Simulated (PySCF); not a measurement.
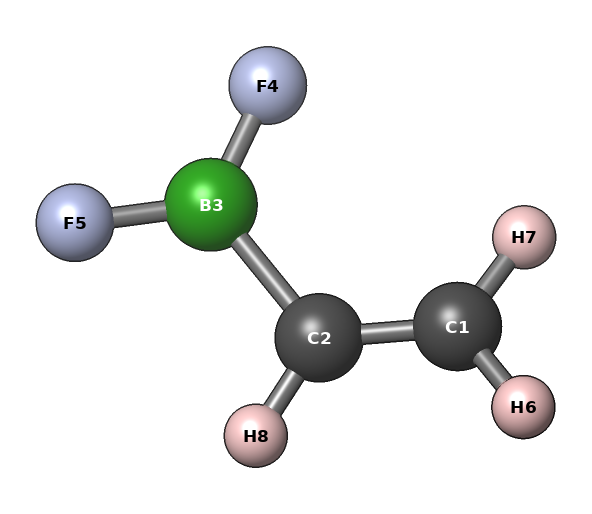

State: charge +1, doublet. Computed geometry: GFN2-xTB optimisation. No frequency run is at hand to confirm it as a minimum. Computed with UKS B3LYP, pcH-1 on B C F H, non-relativistic (PySCF 2.14.0). Fermi-contact and spin-dipolar terms alone, no spin-orbit part.

> Which nucleus has the largest dipolar (anisotropic) hyperfine coupling?

19F at F4: principal values −80.2, −66.3, 146.5 MHz.

List the isotropic and dipolar parts for the nuclei with the largest dipolar parts, one of each equivalent set.

| atom | isotope | a_iso (MHz) | dipolar part (MHz) |
| --- | --- | --- | --- |
| F4 | 19F | 18.3 | −80.2, −66.3, 146.5 |
| C2 | 13C | 13.7 | −53.3, −42.4, 95.7 |
| F5 | 19F | 2.7 | −48.9, −28.2, 77.1 |
| C1 | 13C | 0.9 | −40.4, −32.0, 72.4 |
| H8 | 1H | 78.3 | −21.1, −12.5, 33.6 |
| H6 | 1H | 85.1 | −17.6, −12.3, 29.9 |
| H7 | 1H | 58.1 | −16.9, −11.8, 28.6 |
| B3 | 11B | 29.0 | −7.3, −5.2, 12.6 |

The geometry is semi-empirical. Around B such bond lengths and angles can be off by a tenth of an ångström or more and by several degrees, and values that hang on the shape move with them.

Cost: the PySCF run behind this (8 atoms in its input) took 9.3 s of wall time on one thread (processor not recorded).
